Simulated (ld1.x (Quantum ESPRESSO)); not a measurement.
# N: a PAW potential and its near relatives

Aim: generate and test one potential in full, then change a few of its settings and see what happens to hardness, ghosts and transferability.

Method: ld1.x (Quantum ESPRESSO) 7.5, PW91, non-relativistic.

1 further run of the same task is left out (set aside as unsound or not needed).

**1. The design**

The settings as typed:

```json
{"element": "nitrogen (N, Z = 7)", "type": "PAW", "frozen core": "[He]", "valence charge": "5", "reference configuration": "2s2 2p3", "partial waves": "2s (bound): rcut 0.65, rcutus 0.80 bohr; 2s channel at 2.4 Ry: rcut 0.65, rcutus 0.80 bohr; 2p (bound): rcut 1.55, rcutus 2.00 bohr; 2p channel at 0.5 Ry: rcut 1.55, rcutus 2.00 bohr; 3d channel at -0.1 Ry: rcut 1.70, rcutus 2.00 bohr", "local potential": "all-electron potential smoothed inside 1.65 bohr (lloc = -1)", "core correction": "Bessel-smoothed model core, default radius (core density twice the valence density)", "augmentation charge": "BESSEL, radius 0.60 bohr"}
```

**2. Generation of the first potential**

N.in reads:

```
 &input
   title='N', zed=7., rel=0, dft='PW91', iswitch=3,
   config='[He] 2s2 2p3 3d-2',
   nld=3, rlderiv=2.20, eminld=-3.0, emaxld=5.0, deld=0.02
 /
 &inputp
   pseudotype=3, lpaw=.true., tm=.true., lloc=-1, rcloc=1.65,
   nlcc=.true., new_core_ps=.true.,
   which_augfun='BESSEL', rmatch_augfun=0.60,
   file_pseudopw='N.UPF', file_wfcaegen='ae.wfc', file_wfcncgen='nc.wfc', file_beta='beta', file_chi='chi', file_wfcusgen='us.wfc'
 /
5
2S  1  0   2.00   0.00  0.65  0.80  0.0
2S  1  0   0.00   2.40  0.65  0.80  0.0
2P  2  1   3.00   0.00  1.55  2.00  0.0
2P  2  1   0.00   0.50  1.55  2.00  0.0
3D  3  2  -2.00  -0.10  1.70  2.00  0.0
 &test
   configts(1)='2s2 2p3'
 /
```

Launch:

```console
$ ld1.x < N.in > N.out
```

The output, N.out (without the banner and most projector matrices):

```text
     Program LD1 v.7.5

     !!!!!!!!!!!!!!!!!!! WARNING !!!!!!!!!!!!!!!!!!!!!!!
     Message from routine ld1_readin:
     US requires at least two energies per channel 3D
     !!!!!!!!!!!!!!!!!!!!!!!!!!!!!!!!!!!!!!!!!!!!!!!!!!!
     --------------------------- All-electron run ----------------------------

     N

     atomic number is  7.00
     dft =PW91   lsd =0 sic =0 latt =0  beta=0.20 tr2=1.0E-14
     Exchange-correlation= PW91
                           (   1   4   2   2   0   0   0)
     mesh =1085 r(mesh) =  99.89202 a.u. xmin = -7.00 dx = 0.01250
     1 Ry =  13.60569312 eV

     n l     nl                  e(Ry)          e(Ha)          e(eV)
     1 0     1S 1( 2.00)       -28.2849       -14.1425      -384.8362
     2 0     2S 1( 2.00)        -1.3673        -0.6837       -18.6032
     2 1     2P 1( 3.00)        -0.5266        -0.2633        -7.1642

     final scf error:  4.9E-15 reached in  39 iterations

     Etot =    -108.926296 Ry,     -54.463148 Ha,   -1482.017759 eV

     Ekin =     108.579181 Ry,      54.289591 Ha,    1477.295018 eV
     Encl =    -256.068220 Ry,    -128.034110 Ha,   -3483.985626 eV
     Eh   =      51.776474 Ry,      25.888237 Ha,     704.454820 eV
     Exc  =     -13.213731 Ry,      -6.606866 Ha,    -179.781971 eV

     normalization and overlap integrals

     s(1S/1S) =  1.000000  <r> =   0.2299  <r2> =    0.0715  r(max) =   0.1483
     s(2S/2S) =  1.000000  <r> =   1.3202  <r2> =    2.1172  r(max) =   1.0167
     s(2P/2P) =  1.000000  <r> =   1.4826  <r2> =    2.9175  r(max) =   0.9671

     ------------------------ End of All-electron run ------------------------

     --------------------- Generating PAW atomic setup --------------------

      Generating local potential from pseudized AE potential:
      Matching radius rcloc =   1.6500

      Local pseudo, rcloc= 1.655 Estimated cut-off energy=     8.95 Ry

      Computing core charge for nlcc:

       r > 0.41 : true rho core
      Core charge pseudized with two Bessel functions
      Integrated core pseudo-charge :   1.27
      Wfc-us  2S rcutus= 0.802  Estimated cut-off energy=    65.33 Ry
      Wfc-us  2S rcutus= 0.802  Estimated cut-off energy=    70.79 Ry
      Wfc-us  2P rcutus= 2.022  Estimated cut-off energy=    19.48 Ry
      Wfc-us  2P rcutus= 2.022  Estimated cut-off energy=    34.54 Ry
      Wfc-us  3D rcutus= 2.022  Estimated cut-off energy=    24.71 Ry

     Required augmentation: BESSEL   radius:    0.600000
     Suggested rho cutoff for augmentation: 274.46 Ry

     Estimated PAW energy =  -27.676390 Ryd

     The PAW screened D coefficients
     0.10087     0.26511     0.00000     0.00000     0.00000
     0.26511     0.45027     0.00000     0.00000     0.00000
     0.00000     0.00000    -0.66675    -0.40385     0.00000
     0.00000     0.00000    -0.40385    -0.41370     0.00000
     0.00000     0.00000     0.00000     0.00000    -0.01217

     The PAW descreened D coefficients (US)
     0.36834     0.54444     0.00000     0.00000     0.00000
     0.54444     0.73738     0.00000     0.00000     0.00000
     0.00000     0.00000     1.46705     0.68897     0.00000
     0.00000     0.00000     0.68897     0.07338     0.00000
     0.00000     0.00000     0.00000     0.00000    -0.02341

     ------------------- End of pseudopotential generation -------------------

     [... the all-electron block is printed once more ...]


     Computing logarithmic derivative in   2.19319
     Computing logarithmic derivative in   2.19319
     Computing the partial wave expansion
     R is outside the sphere for l=    0 j= 0.00
     R is outside the sphere for l=    0 j= 0.00
     R is outside the sphere for l=    1 j= 0.00
     R is outside the sphere for l=    1 j= 0.00
     R is outside the sphere for l=    2 j= 0.00

     ---------------------- Testing the pseudopotential ----------------------

     N

     atomic number is  7.00   valence charge is  5.00
     dft = SLA  PW   GGX  GGC   lsd =0 sic =0 latt =0  beta=0.20 tr2=1.0E-14
     mesh =1085 r(mesh) =  99.89202 xmin = -7.00 dx = 0.01250

     n l     nl             e AE (Ry)        e PS (Ry)    De AE-PS (Ry)
     1 0     2S   1( 2.00)       -1.36731       -1.36731        0.00000
     2 1     2P   1( 3.00)       -0.52656       -0.52656        0.00000

     eps = 1.5E-18  iter =  1

     Etot =    -108.926296 Ry,     -54.463148 Ha,   -1482.017759 eV
     Etotps =   -27.676390 Ry,     -13.838195 Ha,    -376.556473 eV

     Ekin =      20.495826 Ry,      10.247913 Ha,     278.859921 eV
     Encl =     -51.307529 Ry,     -25.653765 Ha,    -698.074497 eV
     Ehrt =      16.349044 Ry,       8.174522 Ha,     222.440074 eV
     Ecxc =     -13.213731 Ry,      -6.606866 Ha,    -179.781971 eV
     (Ecc =      -3.540815 Ry,      -1.770408 Ha,     -48.175247 eV)

     ---------------------- End of pseudopotential test ----------------------
```

It took 0.83 s on 1 thread, shared host. This counts the later configuration tests of the new file too.

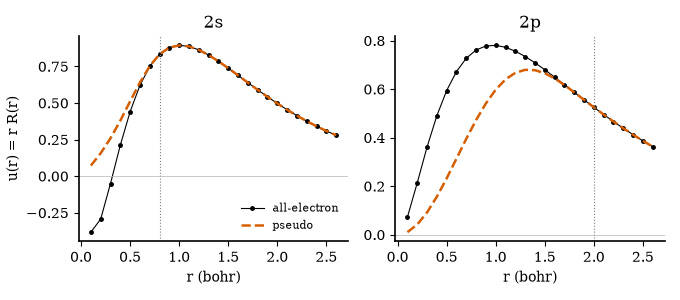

All-electron and pseudo partial waves (2s, 2p), with the matching radii dotted. The curves join 26 sampled radii.

**3. Configuration tests**

N.test.in reads:

```
 &input
   title='N', zed=7., rel=0, dft='PW91', iswitch=2,
   config='[He] 2s2 2p3 3d-2'
 /
 &test
   file_pseudo='N.UPF', nconf=8,
   configts(1)='2s2 2p3',
   configts(2)='2s2 2p2',
   configts(3)='2s2 2p1',
   configts(4)='2s2 2p0',
   configts(5)='2s1 2p4',
   configts(6)='2s2 2p3.3',
   configts(7)='2s1 2p3',
   configts(8)='2s2 2p2.5'
 /
```

Launch:

```console
$ ld1.x < N.test.in > N.test.out
```

N.test.out, the pseudopotential blocks, cut to the lines that bear on the results:

```text
     ---------------------- Testing the pseudopotential ----------------------

     N

     atomic number is  7.00   valence charge is  5.00
     dft =SLA  PW   GGX  GGC   lsd =0 sic =0 latt =0  beta=0.20 tr2=1.0E-14
     mesh =1085 r(mesh) =  99.89202 xmin = -7.00 dx = 0.01250

     n l     nl             e AE (Ry)        e PS (Ry)    De AE-PS (Ry)
     1 0     2S   1( 2.00)       -1.36731       -1.36731        0.00000
     2 1     2P   1( 3.00)       -0.52656       -0.52656        0.00000

     eps = 1.1E-17  iter =  1

     Etot =    -108.926296 Ry,     -54.463148 Ha,   -1482.017759 eV
     Etotps =   -27.676390 Ry,     -13.838195 Ha,    -376.556473 eV

     Ekin =      20.495826 Ry,      10.247913 Ha,     278.859921 eV
     Encl =     -51.307529 Ry,     -25.653765 Ha,    -698.074498 eV
     Ehrt =      16.349044 Ry,       8.174522 Ha,     222.440074 eV
     Ecxc =     -13.213731 Ry,      -6.606866 Ha,    -179.781971 eV
     (Ecc =      -3.540815 Ry,      -1.770408 Ha,     -48.175247 eV)

     ---------------------- End of pseudopotential test ----------------------

     ---------------------- Testing the pseudopotential ----------------------

     N

     [...]
     n l     nl             e AE (Ry)        e PS (Ry)    De AE-PS (Ry)
     1 0     2S   1( 2.00)       -2.38837       -2.38935        0.00098
     2 1     2P   1( 2.00)       -1.52768       -1.52613       -0.00155

     eps = 6.5E-15  iter = 11

     Etot =    -107.920984 Ry,     -53.960492 Ha,   -1468.339785 eV
     Etotps =   -26.671709 Ry,     -13.335855 Ha,    -362.887093 eV
     dEtot_ae =       1.005312 Ry
     dEtot_ps =       1.004681 Ry,   Delta E=       0.000632 Ry

     [...]
     ---------------------- End of pseudopotential test ----------------------

     ---------------------- Testing the pseudopotential ----------------------

     N

     [...]
     n l     nl             e AE (Ry)        e PS (Ry)    De AE-PS (Ry)
     1 0     2S   1( 2.00)       -3.61623       -3.61949        0.00326
     2 1     2P   1( 1.00)       -2.76521       -2.76152       -0.00369

     eps = 1.9E-16  iter = 12

     Etot =    -105.792513 Ry,     -52.896257 Ha,   -1439.380473 eV
     Etotps =   -24.545937 Ry,     -12.272968 Ha,    -333.964486 eV
     dEtot_ae =       3.133783 Ry
     dEtot_ps =       3.130453 Ry,   Delta E=       0.003329 Ry

     [...]
     ---------------------- End of pseudopotential test ----------------------
```

5 tests gave no usable energy difference (2s2 2p0; 2s1 2p4; 2s2 2p3.3; 2s1 2p3; others); the test run stopped with "negative rho".

Excitation and ionisation energies from 2s2 2p3, with the error of the potential.

| valence configuration | charge | ΔE all-electron (eV) | error AE − PS (meV) |
| --- | --- | --- | --- |
| 2s2 2p2 | +1 | 13.678 | +8.6 |
| 2s2 2p1 | +2 | 42.637 | +45 |

**4. Does it scatter like the atom?**

Taken from the files of the generation run. The phase is arctan(r·u′/u) with u = r·R, unwrapped, with energies in Ry. A pole is an energy at which the radial function vanishes at the test radius. The pseudo phase is shifted by a multiple of π to meet the all-electron one at the reference energy. Levels narrower than the energy grid can be missing from the poles. The last column is the largest difference on the grid between −1 and +1 Ry.

| channel | radius (bohr) | reference (Ry) | poles AE | poles PS | window around the reference with phases within 0.05 rad (Ry) | largest difference near zero (rad) |
| --- | --- | --- | --- | --- | --- | --- |
| s | 2.19 | -1.37 | -0.89 | -0.89 | the whole range | 0.000 |
| p | 2.19 | -0.53 | 0.01 | 0.01 | the whole range | 0.000 |
| d | 2.19 | -0.10 | 4.49 | 4.67 | the whole range | 0.001 |

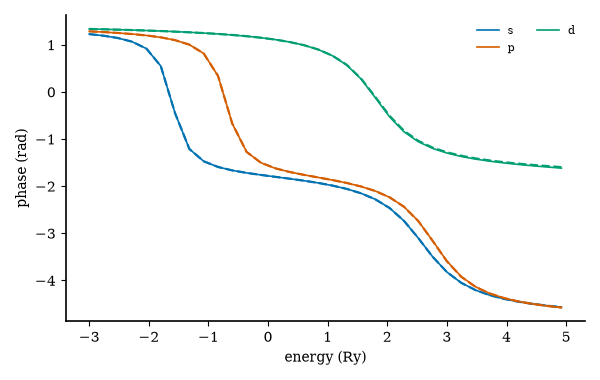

Phases by channel: all-electron solid, pseudo dashed.

**5. Plane-wave convergence, by spherical Bessel functions**

A separate test, outside the generator: the pseudo-atom's Hamiltonian at the reference potential is diagonalised in spherical Bessel functions j_l(qr) that vanish at 20 bohr, with q² up to the cutoff.

All-electron valence levels (Ry): 2s -1.3673, 2p -0.5266. The lowest levels of each channel (Ry) by cutoff; the last column sums, over occupied levels, occupation times the distance from the level at 400 Ry. A positive value at high cutoff is not a bound level.

```csv
cutoff (Ry),s #1,p #1,d #1,f #1,Σ f·Δε (mRy)
8,-1.2446,-0.4646,0.0803,0.1216,431.4
12,-1.2474,-0.5145,0.0803,0.1216,275.9
21,-1.2899,-0.5264,0.0803,0.1216,155.4
30,-1.3273,-0.5265,0.0803,0.1216,80.4
40,-1.3550,-0.5265,0.0803,0.1216,24.7
50,-1.3642,-0.5266,0.0803,0.1216,6.3
70,-1.3670,-0.5266,0.0803,0.1216,0.6
90,-1.3671,-0.5266,0.0803,0.1216,0.5
400,-1.3674,-0.5266,0.0803,0.1216,0.0
```

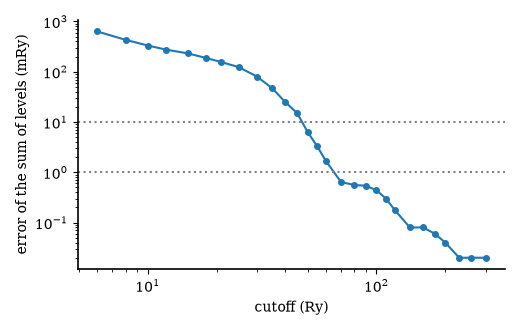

Occupation-weighted error of the valence levels against the cutoff; the dotted lines mark 10 and 1 mRy.

The sum stays within 10 mRy from 50 Ry and within 1 mRy from 70 Ry. The sum leaves out empty levels, which can need more. Ghost test: no level below the all-electron spectrum of its channel (s, p, d, f tested).

**6. Now with functional PBE; waves 2p (bound): rcut 1.55, rcutus 2.24 bohr; 2p channel at 0.5 Ry: rcut …**

In full, the change is: functional PBE; waves 2p (bound): rcut 1.55, rcutus 2.24 bohr; 2p channel at 0.5 Ry: rcut 1.55, rcutus 2.24 bohr; 3d channel at 1.2 Ry: rcut 1.70, rcutus 2.00 bohr.

N.in reads:

```
 &input
   title='N', zed=7., rel=0, dft='PBE', iswitch=3,
   config='[He] 2s2 2p3 3d-2',
   nld=3, rlderiv=2.45, eminld=-3.0, emaxld=5.0, deld=0.02
 /
 &inputp
   pseudotype=3, lpaw=.true., tm=.true., lloc=-1, rcloc=1.65,
   nlcc=.true., new_core_ps=.true.,
   which_augfun='BESSEL', rmatch_augfun=0.60,
   file_pseudopw='N.UPF', file_wfcaegen='ae.wfc', file_wfcncgen='nc.wfc', file_beta='beta', file_chi='chi', file_wfcusgen='us.wfc'
 /
6
2S  1  0   2.00   0.00  0.65  0.80  0.0
2S  1  0   0.00   2.40  0.65  0.80  0.0
2P  2  1   3.00   0.00  1.55  2.24  0.0
2P  2  1   0.00   0.50  1.55  2.24  0.0
3D  3  2  -2.00  -0.10  1.70  2.00  0.0
3D  3  2  -2.00   1.20  1.70  2.00  0.0
 &test
   configts(1)='2s2 2p3'
 /
```

Launch:

```console
$ ld1.x < N.in > N.out
```

What the program wrote to N.out (without the banner and most projector matrices):

```text
     Program LD1 v.7.5
     --------------------------- All-electron run ----------------------------

     N

     atomic number is  7.00
     dft =PBE   lsd =0 sic =0 latt =0  beta=0.20 tr2=1.0E-14
     Exchange-correlation= PBE
                           (   1   4   3   4   0   0   0)
     mesh =1085 r(mesh) =  99.89202 a.u. xmin = -7.00 dx = 0.01250
     1 Ry =  13.60569312 eV

     n l     nl                  e(Ry)          e(Ha)          e(eV)
     1 0     1S 1( 2.00)       -28.2585       -14.1293      -384.4769
     2 0     2S 1( 2.00)        -1.3640        -0.6820       -18.5577
     2 1     2P 1( 3.00)        -0.5215        -0.2607        -7.0948

     final scf error:  4.0E-15 reached in  29 iterations

     Etot =    -108.842527 Ry,     -54.421263 Ha,   -1480.878020 eV

     Ekin =     108.503513 Ry,      54.251756 Ha,    1476.265496 eV
     Encl =    -255.957393 Ry,    -127.978697 Ha,   -3482.477748 eV
     Eh   =      51.734998 Ry,      25.867499 Ha,     703.890506 eV
     Exc  =     -13.123644 Ry,      -6.561822 Ha,    -178.556274 eV

     normalization and overlap integrals

     s(1S/1S) =  1.000000  <r> =   0.2299  <r2> =    0.0715  r(max) =   0.1483
     s(2S/2S) =  1.000000  <r> =   1.3207  <r2> =    2.1186  r(max) =   1.0167
     s(2P/2P) =  1.000000  <r> =   1.4840  <r2> =    2.9187  r(max) =   0.9793

     ------------------------ End of All-electron run ------------------------

     --------------------- Generating PAW atomic setup --------------------

      Generating local potential from pseudized AE potential:
      Matching radius rcloc =   1.6500

      Local pseudo, rcloc= 1.655 Estimated cut-off energy=     8.98 Ry

      Computing core charge for nlcc:

       r > 0.41 : true rho core
      Core charge pseudized with two Bessel functions
      Integrated core pseudo-charge :   1.27
      Wfc-us  2S rcutus= 0.802  Estimated cut-off energy=    65.31 Ry
      Wfc-us  2S rcutus= 0.802  Estimated cut-off energy=    70.76 Ry
      Wfc-us  2P rcutus= 2.235  Estimated cut-off energy=    16.09 Ry
      Wfc-us  2P rcutus= 2.235  Estimated cut-off energy=    30.70 Ry
      Wfc-us  3D rcutus= 2.022  Estimated cut-off energy=    24.71 Ry
      Wfc-us  3D rcutus= 2.022  Estimated cut-off energy=    25.99 Ry

     Required augmentation: BESSEL   radius:    0.600000
     Suggested rho cutoff for augmentation: 274.46 Ry

     Estimated PAW energy =  -27.592430 Ryd

     The PAW screened D coefficients
     0.11322     0.27815     0.00000     0.00000     0.00000     0.00000
     0.27815     0.46537     0.00000     0.00000     0.00000     0.00000
     0.00000     0.00000    -0.61553    -0.34382     0.00000     0.00000
     0.00000     0.00000    -0.34382    -0.77543     0.00000     0.00000
     0.00000     0.00000     0.00000     0.00000    -0.01193    -0.01637
     0.00000     0.00000     0.00000     0.00000    -0.01637    -0.01832

     The PAW descreened D coefficients (US)
     0.46631     0.64254     0.00000     0.00000     0.00000     0.00000
     0.64254     0.84101     0.00000     0.00000     0.00000     0.00000
     0.00000     0.00000     2.34766     0.45152     0.00000     0.00000
     0.00000     0.00000     0.45152    -1.34712     0.00000     0.00000
     0.00000     0.00000     0.00000     0.00000    -0.02337    -0.01628
     0.00000     0.00000     0.00000     0.00000    -0.01628    -0.00191

     ------------------- End of pseudopotential generation -------------------

     [... the all-electron block is printed once more ...]


     Computing logarithmic derivative in   2.45434
     Computing logarithmic derivative in   2.45434
     Computing the partial wave expansion
     R is outside the sphere for l=    0 j= 0.00
     R is outside the sphere for l=    0 j= 0.00
     R is outside the sphere for l=    1 j= 0.00
     R is outside the sphere for l=    1 j= 0.00
     R is outside the sphere for l=    2 j= 0.00
     R is outside the sphere for l=    2 j= 0.00

     ---------------------- Testing the pseudopotential ----------------------

     N

     atomic number is  7.00   valence charge is  5.00
     dft = SLA  PW   PBX  PBC   lsd =0 sic =0 latt =0  beta=0.20 tr2=1.0E-14
     mesh =1085 r(mesh) =  99.89202 xmin = -7.00 dx = 0.01250

     n l     nl             e AE (Ry)        e PS (Ry)    De AE-PS (Ry)
     1 0     2S   1( 2.00)       -1.36397       -1.36397        0.00000
     2 1     2P   1( 3.00)       -0.52146       -0.52146        0.00000

     eps = 1.6E-17  iter =  1

     Etot =    -108.842527 Ry,     -54.421263 Ha,   -1480.878020 eV
     Etotps =   -27.592430 Ry,     -13.796215 Ha,    -375.414130 eV

     Ekin =      20.431662 Ry,      10.215831 Ha,     277.986922 eV
     Encl =     -51.233003 Ry,     -25.616501 Ha,    -697.060515 eV
     Ehrt =      16.332555 Ry,       8.166278 Ha,     222.215737 eV
     Ecxc =     -13.123644 Ry,      -6.561822 Ha,    -178.556274 eV
     (Ecc =      -3.526603 Ry,      -1.763302 Ha,     -47.981885 eV)

     ---------------------- End of pseudopotential test ----------------------
```

It took 0.87 s on 1 thread, shared host. (Generation and the later configuration tests together.)

The new file went through the configuration test as well (its log is not shown).

Changes to N.test.in since step 3:

```diff
@@ -1,3 +1,3 @@
  &input
-   title='N', zed=7., rel=0, dft='PW91', iswitch=2,
+   title='N', zed=7., rel=0, dft='PBE', iswitch=2,
    config='[He] 2s2 2p3 3d-2'
```

5 tests gave no usable energy difference (2s2 2p0; 2s1 2p4; 2s2 2p3.3; 2s1 2p3; others); the test run stopped with "negative rho".

Excitation and ionisation energies from 2s2 2p3, with the error of the potential.

| valence configuration | charge | ΔE all-electron (eV) | error AE − PS (meV) |
| --- | --- | --- | --- |
| 2s2 2p2 | +1 | 13.597 | +21 |
| 2s2 2p1 | +2 | 42.456 | +106 |

Against the first potential, the loose cutoff stays at 50 Ry, the largest error in the tests that it solved is +106 meV (2s2 2p1) and there is no bound ghost.

(Part 1 of 2 ends here.)
